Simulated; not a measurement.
**The blue phosphorene bilayer (AB) between two gates**

Aim: screening and gap of the neutral blue phosphorene bilayer (AB) between oppositely charged gates.

Method: plane-wave DFT, PBE-D3(BJ), built-in PAW.

### 1. Starting point

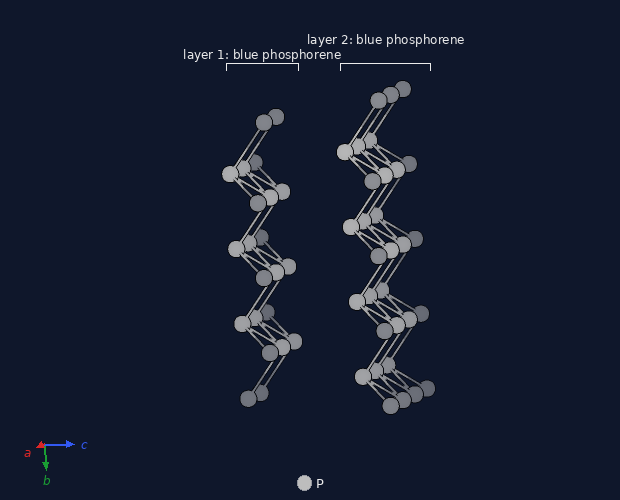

The cell as given, from the side, with the c axis across the page (phosphorus light grey). 2×3×1 cells are drawn. Some periodic images of atoms are drawn too.

The cell holds 4 atoms: 4 P. Cell: a = 3.280 Å, b = 3.280 Å, c = 23.680 Å, α = 90.0°, β = 90.0°, γ = 120.0°. Regions: layer 1: blue phosphorene, 2 atoms (2 P); layer 2: blue phosphorene, 2 atoms (2 P). Vacuum lies along c.

### 2. Relaxing the slab

The starting cell is a guess, so the in-plane lattice and the atoms are relaxed first, with the slab cut off from its images along the normal. The program lengthens the vector along the normal by itself, so c and the volume that it reports differ from the typed ones.

input.yaml

```yaml
crystal:
  lattice:
    - [3.28, 0.0, 0.0]
    - [-1.64, 2.8405633244, 0.0]
    - [0.0, 0.0, 23.68]
  atoms:
    - { symbol: P, position: [0.6666666667, 0.3333333333, 0.3800675676] }
    - { symbol: P, position: [0.3333333333, 0.6666666667, 0.4324324324] }
    - { symbol: P, position: [0.0, 0.0, 0.5675675676] }
    - { symbol: P, position: [0.6666666667, 0.3333333333, 0.6199324324] }
  periodic: [true, true, false]
kpoints:
  mp_grid: { grid: [12, 12, 1] }
hamiltonian:
  xc: pbe
  dispersion: d3bj
scf:
  occupations: { method: fermi_dirac, width: 0.05 }
  convergence: { dr2_threshold: 1.0e-09 }
relax:
  f_tol: 0.004
  max_steps: 90
  cell: {}
output:
  write_potential: true
  write_density: true
  volumetric_format: npy
```

On the command line:

```sh
> dft run input.yaml --threads 4 --pin off --max-ram 6144MiB --backend cpu --events-out ev --progress --plain --runs-dir out
```

Numbers of over 12 decimals in the logs are rounded to 6 here.

What it wrote:

```text
Warning: crystal.periodic: the lattice vector that does not repeat stood 0.000° off the slab's normal, 23.680 Å along it as the deck builds it. The run solves the slab on a vector along the normal, 35.160 Å long, with every atom where it was (on the deck's vector they left 18.00 Å outside them, and the widest stretch free of ions among them is 3.20 Å). A fractional position that the run reports is one of the run's ce [...]
Warning: relax.cell: scf.convergence.dr2_threshold = 1e-9 eV is looser than the 1.62692628103e-10 eV advised for a relaxation that steers and ends on the stress (1e-10 eV for each atom of the cell: 4, times the square of relax.cell.stress_2d_tol = 0.05 N/m over 15.7 Å (the atoms' height at the walk's start and 5 Å past either face), 3.189e-2 GPa, over a crystal's default 0.05). What an SCF threshold leaves in a stress goes as its square root, and in the free energy as the threshold itself, and one threshold admits the most on a small cell: [figures from the program's tests cut] Set scf.convergence.dr2_threshold to 1.62692628103e-10 eV or tighter. [rest of the remark cut]
crystal.periodic: the lattice vector that does not repeat stood 0.000° off the slab's normal, 23.680 Å along it as the deck builds it. The run solves the slab on a vector along the normal, 35.160 Å long, with every atom where it was (on the deck's vector they left 18.00 Å outside them, and the widest stretch free of ions among them is 3.20 Å). A fractional position that the run reports is one of the run's cell, which [...]
Engine: dft, aarch64-unknown-linux-gnu
Pseudopotentials: kind: paw
Pseudopotential: P, paw, valence charge 5, recommended cutoff 420 eV (normal), P.paw
Functional definition: PBE
  parameter kappa = 0.804
  parameter beta = 0.066725
  exchange = pbe_x(kappa = kappa, mu = beta*pi^2/3)
  correlation = pbe_c(beta = beta)
Crystal: 4 atoms, lattice volume = 327.587 Å³
Basis set: ecut = 420 eV, 6537 PW (Γ), exchange–correlation on 48×48×480 points (8 copies of the dense FFT grid, shifted against one another)
Bands: 14, of which v1, the nominal top of the filled ones, is band 10 counted from 1 (9 counted from 0)
Symmetry: 12 space group operations
Space group: P-3m1 (ITA 164), of the structure as read, at distance tolerance 6.9e-5 Å
k-points: 19 of 144
Non-local potential: P, projectors of the file, l = 0: 2, l = 1: 2, l = 2: 2
PAW form: soft (Blöchl's): semilocal exchange-correlation on the pseudo side does not see the compensation charge
PAW one-centre angular grid: P, 110 points (default); XC on 64 Gauss nodes
Initial density: superposition of atomic densities (neutral atoms: chi_scale 0, normalization atom), corrected by the library's trained network
Initial wavefunctions: pseudopotential atomic-orbital guess
Functional: x = pbe(κ = 0.804, μ = 0.219515), c = pbe(β = 0.066725)
SCF iter   1: F=—  HF=-3023.640613 eV  |F-HF|=—  |Δ(HF+E_count)|=         —  Δρ=1.18e-3  dr2=2.57e-2  ethr=1.77e-3  ⟨swp⟩=12.8  Hψ=2914  notcnv=0
preconditioner: auto → Resta (q_TF=auto, 1.712 Å⁻¹)  ε∞=2.1  [insulator: Δε(μ)=1.039 eV  Ē_g=8.759 eV  σ=0.050 eV  W_gap=1.00  n_scr=18 (ndim 8)  ℏωp=9.2 eV  f_vac=0.714  D(μ)=0.00/eV (n_scr^D=0)  ε∞_Penn≈2.1  vacuum switching on, ρ_ref=5.6e-3 e/Å³]
SCF iter   2: F=—  HF=-3023.640306 eV  |F-HF|=—  |Δ(HF+E_count)|=   3.07e-4  Δρ=1.18e-3  dr2=1.90e-2  ethr=1.29e-4  ⟨swp⟩=3.6  Hψ=740  notcnv=0
SCF iter   3: F=—  HF=-3023.638030 eV  |F-HF|=—  |Δ(HF+E_count)|=   2.28e-3  Δρ=4.98e-4  dr2=1.53e-3  ethr=9.50e-5  ⟨swp⟩=2.2  Hψ=360  notcnv=0
SCF iter   4: F=—  HF=-3023.638146 eV  |F-HF|=—  |Δ(HF+E_count)|=   1.16e-4  Δρ=1.18e-4  dr2=5.49e-5  ethr=7.67e-6  ⟨swp⟩=3.3  Hψ=556  notcnv=0
SCF iter   5: F=—  HF=-3023.638170 eV  |F-HF|=—  |Δ(HF+E_count)|=   2.41e-5  Δρ=2.94e-5  dr2=3.82e-6  ethr=2.75e-7  ⟨swp⟩=2.9  Hψ=554  notcnv=0
SCF iter   6: F=—  HF=-3023.638172 eV  |F-HF|=—  |Δ(HF+E_count)|=   2.71e-6  Δρ=5.73e-6  dr2=1.29e-7  ethr=1.91e-8  ⟨swp⟩=2.9  Hψ=579  notcnv=0
SCF iter   7: F=—  HF=-3023.638155 eV  |F-HF|=—  |Δ(HF+E_count)|=   1.68e-5  Δρ=1.37e-6  dr2=9.52e-9  ethr=6.43e-10  ⟨swp⟩=3.0  Hψ=548  notcnv=0
SCF iter   8: F=-3023.638155 eV  HF=-3023.638155 eV  |F-HF|=2.31e-10  |Δ(HF+E_count)|=   4.54e-9  Δρ=1.13e-7  dr2=6.52e-11  ethr=5.00e-12  ⟨swp⟩=12.5  Hψ=2377  notcnv=0
SCF 1 converged in 8 iterations: F = -3023.638155 eV  dr2 = 6.52e-11
  greatest PAW one-centre occupation: 0.819 electrons in one spin orbital (limit 2), on the P atom at site 2 (counted from 0), in its partial waves of l = 0
relax step   1: F+E_penalty+E_count = -3023.63815549 eV  Δ(F+E_penalty+E_count) = +0.000e0 eV  max|allowed force component| = 6.090e-2 eV/Å  Δτ_max = 0.0000 Å  P = -1.068 N/m  Ω = 327.587 Å³  fix = [c, alpha, beta]  reactions: c +0.000 N/m  (8 SCF iters, accepted)
Crystal: 4 atoms, lattice volume = 323.912 Å³
Basis set: ecut = 420 eV, 6453 PW (Γ), exchange–correlation on 48×48×480 points (8 copies of the dense FFT grid, shifted against one another)
Initial density: handed on by an earlier stage of this run
Initial wavefunctions: those handed on with the density
iter 1 solved again at ethr=1.05e-4 eV; its pass at ethr=3.10e-3 eV (dr2=2.09e-2 eV) is discarded
SCF iter   1: F=—  HF=-3023.643848 eV  |F-HF|=—  |Δ(HF+E_count)|=         —  Δρ=3.28e-3  dr2=2.07e-2  ethr=1.05e-4  ⟨swp⟩=2.7  Hψ=3048  notcnv=0
preconditioner: auto → Resta (q_TF=auto, 1.715 Å⁻¹)  ε∞=2.1  [insulator: Δε(μ)=1.227 eV  Ē_g=8.790 eV  σ=0.050 eV  W_gap=1.00  n_scr=18 (ndim 8)  ℏωp=9.2 eV  f_vac=0.704  D(μ)=0.00/eV (n_scr^D=0)  ε∞_Penn≈2.1  vacuum switching on, ρ_ref=5.6e-3 e/Å³]
SCF iter   2: F=—  HF=-3023.642771 eV  |F-HF|=—  |Δ(HF+E_count)|=   1.08e-3  Δρ=1.66e-3  dr2=6.77e-3  ethr=1.04e-4  ⟨swp⟩=2.2  Hψ=354  notcnv=0
SCF iter   3: F=—  HF=-3023.643280 eV  |F-HF|=—  |Δ(HF+E_count)|=   5.09e-4  Δρ=8.73e-4  dr2=6.69e-3  ethr=3.38e-5  ⟨swp⟩=3.1  Hψ=454  notcnv=0
SCF iter   4: F=—  HF=-3023.642646 eV  |F-HF|=—  |Δ(HF+E_count)|=   6.35e-4  Δρ=1.02e-4  dr2=5.19e-5  ethr=3.34e-5  ⟨swp⟩=2.2  Hψ=341  notcnv=0
SCF iter   5: F=—  HF=-3023.642660 eV  |F-HF|=—  |Δ(HF+E_count)|=   1.45e-5  Δρ=2.83e-5  dr2=3.16e-6  ethr=2.59e-7  ⟨swp⟩=3.5  Hψ=602  notcnv=0
SCF iter   6: F=—  HF=-3023.642661 eV  |F-HF|=—  |Δ(HF+E_count)|=   1.24e-6  Δρ=6.33e-6  dr2=2.25e-7  ethr=1.58e-8  ⟨swp⟩=3.0  Hψ=529  notcnv=0
SCF iter   7: F=—  HF=-3023.642645 eV  |F-HF|=—  |Δ(HF+E_count)|=   1.65e-5  Δρ=9.83e-7  dr2=3.33e-9  ethr=1.12e-9  ⟨swp⟩=3.3  Hψ=556  notcnv=0
SCF iter   8: F=-3023.642645 eV  HF=-3023.642645 eV  |F-HF|=3.75e-10  |Δ(HF+E_count)|=   1.68e-9  Δρ=2.35e-7  dr2=1.94e-10  ethr=5.00e-12  ⟨swp⟩=11.9  Hψ=2284  notcnv=0
SCF 2 converged in 8 iterations: F = -3023.642645 eV  dr2 = 1.94e-10
relax step   2: F+E_penalty+E_count = -3023.64264490 eV  Δ(F+E_penalty+E_count) = -4.489e-3 eV  max|allowed force component| = 1.135e-1 eV/Å  Δτ_max = 0.0859 Å  P = -0.416 N/m  Ω = 323.912 Å³  energy of the carried Pulay correction = +1.154e-4 eV  fix = [c, alpha, beta]  reactions: c -0.000 N/m  (8 SCF iters, accepted)
Crystal: 4 atoms, lattice volume = 322.334 Å³
Basis set: ecut = 420 eV, 6417 PW (Γ), exchange–correlation on 48×48×480 points (8 copies of the dense FFT grid, shifted against one another)
iter 1 solved again at ethr=5.93e-6 eV; its pass at ethr=3.10e-3 eV (dr2=1.19e-3 eV) is discarded
SCF iter   1: F=—  HF=-3023.643233 eV  |F-HF|=—  |Δ(HF+E_count)|=         —  Δρ=7.53e-4  dr2=1.21e-3  ethr=5.93e-6  ⟨swp⟩=4.1  Hψ=3033  notcnv=0
preconditioner: auto → Resta (q_TF=auto, 1.717 Å⁻¹)  ε∞=2.1  [insulator: Δε(μ)=1.202 eV  Ē_g=8.839 eV  σ=0.050 eV  W_gap=1.00  n_scr=18 (ndim 8)  ℏωp=9.2 eV  f_vac=0.706  D(μ)=0.00/eV (n_scr^D=0)  ε∞_Penn≈2.1  vacuum switching on, ρ_ref=5.7e-3 e/Å³]
SCF iter   2: F=—  HF=-3023.643102 eV  |F-HF|=—  |Δ(HF+E_count)|=   1.31e-4  Δρ=3.76e-4  dr2=3.79e-4  ethr=5.93e-6  ⟨swp⟩=2.1  Hψ=346  notcnv=0
SCF iter   3: F=—  HF=-3023.643128 eV  |F-HF|=—  |Δ(HF+E_count)|=   2.57e-5  Δρ=1.93e-4  dr2=4.32e-4  ethr=1.89e-6  ⟨swp⟩=3.0  Hψ=471  notcnv=0
SCF iter   4: F=—  HF=-3023.643081 eV  |F-HF|=—  |Δ(HF+E_count)|=   4.63e-5  Δρ=3.05e-5  dr2=4.39e-6  ethr=1.89e-6  ⟨swp⟩=2.2  Hψ=358  notcnv=0
SCF iter   5: F=—  HF=-3023.643080 eV  |F-HF|=—  |Δ(HF+E_count)|=   1.01e-6  Δρ=8.29e-6  dr2=1.46e-6  ethr=2.20e-8  ⟨swp⟩=3.7  Hψ=634  notcnv=0
SCF iter   6: F=—  HF=-3023.643066 eV  |F-HF|=—  |Δ(HF+E_count)|=   1.47e-5  Δρ=2.60e-6  dr2=1.35e-7  ethr=7.30e-9  ⟨swp⟩=2.6  Hψ=378  notcnv=0
SCF iter   7: F=-3023.643066 eV  HF=-3023.643066 eV  |F-HF|=1.92e-10  |Δ(HF+E_count)|=   7.33e-9  Δρ=3.05e-7  dr2=2.67e-10  ethr=5.00e-12  ⟨swp⟩=11.7  Hψ=2715  notcnv=0
SCF 3 converged in 7 iterations: F = -3023.643066 eV  dr2 = 2.67e-10
relax step   3: F+E_penalty+E_count = -3023.64306556 eV  Δ(F+E_penalty+E_count) = -4.207e-4 eV  max|allowed force component| = 9.988e-2 eV/Å  Δτ_max = 0.0220 Å  P = +0.310 N/m  Ω = 322.334 Å³  energy of the carried Pulay correction = +1.654e-4 eV  fix = [c, alpha, beta]  reactions: c +0.000 N/m  (7 SCF iters, accepted)
[...]
relax step   4: F+E_penalty+E_count = -3023.64374556 eV  Δ(F+E_penalty+E_count) = -6.800e-4 eV  max|allowed force component| = 6.193e-3 eV/Å  Δτ_max = 0.0031 Å  P = +0.018 N/m  Ω = 322.923 Å³  energy of the carried Pulay correction = +1.467e-4 eV  fix = [c, alpha, beta]  reactions: c +0.000 N/m  (6 SCF iters, accepted)
[...]
relax step   5: F+E_penalty+E_count = -3023.64374353 eV  Δ(F+E_penalty+E_count) = +2.031e-6 eV  max|allowed force component| = 2.735e-3 eV/Å  Δτ_max = 0.0058 Å  P = -0.024 N/m  Ω = 323.061 Å³  energy of the carried Pulay correction = +1.424e-4 eV  fix = [c, alpha, beta]  reactions: c -0.000 N/m  (7 SCF iters, accepted)
Initial wavefunctions: pseudopotential atomic-orbital guess (no wavefunctions were taken with the density)
iter 1 solved again at ethr=8.91e-7 eV; its pass at ethr=3.10e-3 eV (dr2=1.78e-4 eV) is discarded
SCF iter   1: F=—  HF=-3023.643640 eV  |F-HF|=—  |Δ(HF+E_count)|=         —  Δρ=4.81e-6  dr2=7.21e-9  ethr=8.91e-7  ⟨swp⟩=5.2  Hψ=4180  notcnv=0
eigensolver tolerance schedule: the retry pair's looser diagonalisation over-reported the residual by 24709.04 of it (diagonalisation noise at an unbounded share of the residual, at the tolerance the schedule requests for it); recorded, not acted on — ethr = c·dr2/N_el stays at c = 1.0e-1
preconditioner: auto → Resta (q_TF=auto, 1.716 Å⁻¹)  ε∞=2.1  [insulator: Δε(μ)=1.213 eV  Ē_g=8.813 eV  σ=0.050 eV  W_gap=1.00  n_scr=18 (ndim 8)  ℏωp=9.2 eV  f_vac=0.706  D(μ)=0.00/eV (n_scr^D=0)  ε∞_Penn≈2.1  vacuum switching on, ρ_ref=5.6e-3 e/Å³]
SCF iter   2: F=—  HF=-3023.643623 eV  |F-HF|=—  |Δ(HF+E_count)|=   1.70e-5  Δρ=2.51e-6  dr2=2.08e-9  ethr=3.61e-11  ⟨swp⟩=5.9  Hψ=1108  notcnv=0
SCF iter   3: F=-3023.643623 eV  HF=-3023.643623 eV  |F-HF|=9.02e-10  |Δ(HF+E_count)|=   1.91e-8  Δρ=5.06e-7  dr2=2.46e-10  ethr=5.00e-12  ⟨swp⟩=14.4  Hψ=2503  notcnv=0
SCF 6 converged in 3 iterations: F = -3023.643623 eV  dr2 = 2.46e-10
relax step   6: F+E_penalty+E_count = -3023.64362312 eV  Δ(F+E_penalty+E_count) = +1.204e-4 eV  max|allowed force component| = 2.767e-3 eV/Å  Δτ_max = 0.0000 Å  P = -0.028 N/m  Ω = 323.061 Å³  fix = [c, alpha, beta]  reactions: c -0.000 N/m  stress off target by 2.77e-2 N/m on what of the cell is left free  SCF on the basis re-selected at this cell (its energy is not comparable with the rows above)  (3 SCF iters)
basis re-selected at this cell: Δ(F+E_penalty+E_count) = +1.204e-4 eV, ΔP = -0.004 N/m vs the last step (what re-selecting the basis moved, of the pressure what is left beyond the Pulay correction that the steps carried, after the strain that the cell walked since its last selection, with what the two solves' SCF thresholds leave and, on support functions, any second-order correction that the steps lacked; it is no m [...]
SCF converged after 3 iterations
Free energy (F): -3023.643623 eV
Harris-Foulkes:  -3023.643623 eV  (|F-HF|=9.02e-10)
Internal energy: -3023.643622 eV  (E = F + TS)
E sigma→0 (E₀):  -3023.643622 eV
Entropy (-TS):   -0.000001 eV (-0.000 meV/atom)
Fermi energy:    -5.007342 eV
--- Per-component energies (eV) ---
  E_band       = -228.474679
  E_kinetic    = 278.826961
  E_local      = -23899.137886  (includes V_loc(G=0)·N_el)
  E_nonlocal   = 136.134694
  E_hartree    = 11763.357963
  E_xc         = -244.343277
  E_vxc        = -240.835243  (∫ρ·V_xc dr)
  E_paw        = -2277.388203  (= ΣΔE_a)
  E_vpaw       = -30.180142  (= ΣTr[D̂ρ^β])
  E_aug_tail   = 0.000013  (compensation charges beyond the density's cutoff)
  E_ewald      = 11219.966497
  E_disp       = -1.060384  (pairwise vdW)
  E_smearing   = -0.000001  (= −TS)
  E_closure    = 0.000000  (closes the sum)
  Σ components = -3023.643623   (vs F -3023.643623, Δ=0.00e0)
--- Forces (eV/Å), atoms counted from 1 ---
  atom   1  P      0.00000000    -0.00000000    -0.00157939
  atom   2  P     -0.00000000     0.00000000     0.00276654
  atom   3  P     -0.00000000    -0.00000000    -0.00276654
  atom   4  P      0.00000000     0.00000000     0.00157939
  max |Σ_I F_I| component: 6.51e-19 eV/Å
--- 2D stress c σ (N/m, compression-positive) ---
       -0.027657      -0.000000       0.000000
       -0.000000      -0.027657       0.000000
        0.000000       0.000000      -0.000000
  P = ½ c Tr σ = -0.0277 N/m
--- Band table (eV; the first three rows and the last of 19) ---
  k-point 0: bands = [... 6 lower, -6.2523, -6.2486, -6.2486, -5.7796, -2.2649, -2.2649, -2.2569, -2.1738]
  k-point 1: bands = [... 6 lower, -7.1042, -6.5175, -6.4946, -5.7276, -2.5699, -2.4763, -1.9436, -1.8418]
  k-point 2: bands = [... 6 lower, -7.0730, -7.0380, -7.0005, -5.6477, -3.2245, -3.1719, -1.3155, -1.1763]
  k-point 18: bands = [... 6 lower, -8.0338, -8.0044, -8.0044, -7.8417, -4.0570, -4.0570, -1.3458, -0.6602]
  the weakly bound empty levels are not read free of the cell's end (no_gap_told)
--- Relaxed structure (5 steps of the walk, 5 accepted, 1 SCFs on fresh bases) ---
  F+E_penalty+E_count = -3023.64362312 eV   max|allowed force component| = 2.767e-3 eV/Å   (the final SCF, on the basis selected at the relaxed cell)
  cell:  # Å, volume = 323.0611 Å³
    - [3.257261, 0.0, 0]
    - [-1.628631, 2.820871, 0]
    - [0, 0, 35.159999996928]
  atoms:
    - { symbol: P, position: [0.666667, 0.333333, 0.253932] }
    - { symbol: P, position: [0.333333, 0.666667, 0.289281] }
    - { symbol: P, position: [-1.2721305491573663e-17, -3.700743415363339e-17, 0.384212] }
    - { symbol: P, position: [0.666667, 0.333333, 0.419561] }
```

Wall time 8.2 s (4 threads of Arm Neoverse V2, shared host); peak memory 0.59 GiB; 31 s of CPU time.

Step by step:

| step | energy less that of the first step (eV) | largest force component (eV/Å) | volume (Å³) |
| --- | --- | --- | --- |
| 1 | 0.0000 | 0.0609 | 327.59 |
| 2 | -0.0045 | 0.1135 | 323.91 |
| 3 | -0.0049 | 0.0999 | 322.33 |
| 4 | -0.0056 | 0.0062 | 322.92 |
| 5 | -0.0056 | 0.0027 | 323.06 |
| 6* | -0.0055 | 0.0028 | 323.06 |

Relaxation steps marked * repeat the geometry before them on a plane-wave basis chosen anew for their cell, so energy and pressure can jump there.

Forces are held to the 12 operations that the run works with; a distortion that breaks them can't arise in this run.

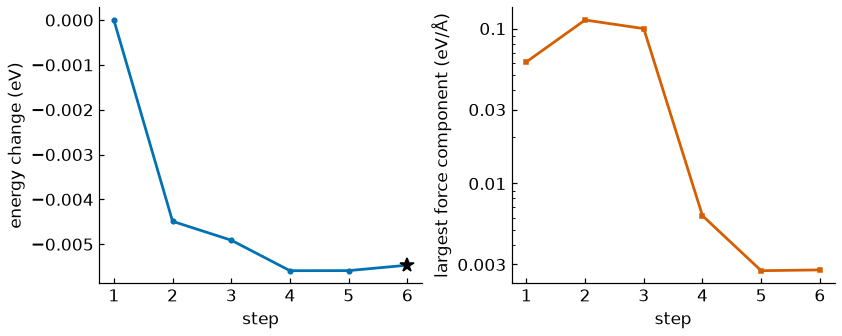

Energy and largest force along the relaxation. Stars mark steps on a basis chosen anew.

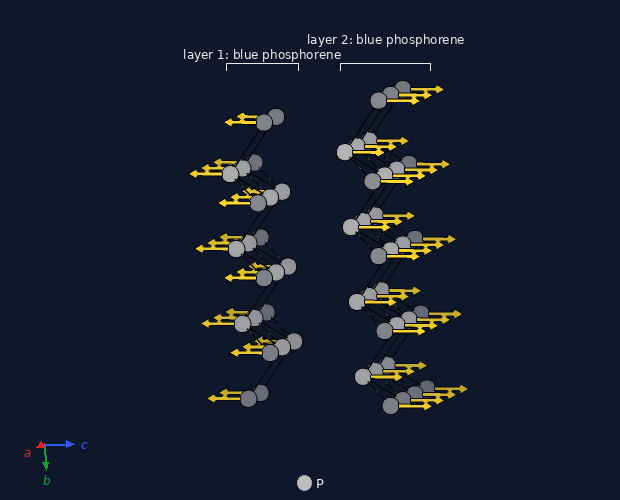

Displacements in the relaxation, exaggerated, measured against the changing cell; the longest in the cell stands for 0.07 Å. 2×3×1 cells are drawn. Some periodic images of atoms are drawn too.

| cell as run | before | after | change |
| --- | --- | --- | --- |
| a (Å) | 3.280 | 3.257 | -0.7 % |
| b (Å) | 3.280 | 3.257 | -0.7 % |

The atoms that moved most (Å, along periodic axes as changes of fractional coordinates times the final cell, across vacuum about the mean position):

| atom | dx | dy | dz | length |
| --- | --- | --- | --- | --- |
| P4 | 0.000 | 0.000 | 0.072 | 0.072 |
| P1 | 0.000 | 0.000 | -0.072 | 0.072 |
| P2 | 0.000 | 0.000 | -0.069 | 0.069 |
| P3 | 0.000 | 0.000 | 0.069 | 0.069 |

The lattice constant a goes from 3.280 to 3.257 Å.

[end of part 1 of 3]

[Logs are printed without paths, hosts, clocks, repeated set-up lines and the standing remarks that a program may print on its own settings, such as how far it seeks lower states.]

[Hosts, paths, dates, database ids (printed as entryN), source tags and the programs' standing remarks are cut or masked in the printed files.]

[Maps of the electrostatic potential energy from the program leave out the sawtooth potential of an applied field or a dipole correction, so their vacuum need not be flat; planar profiles and work functions include it.]
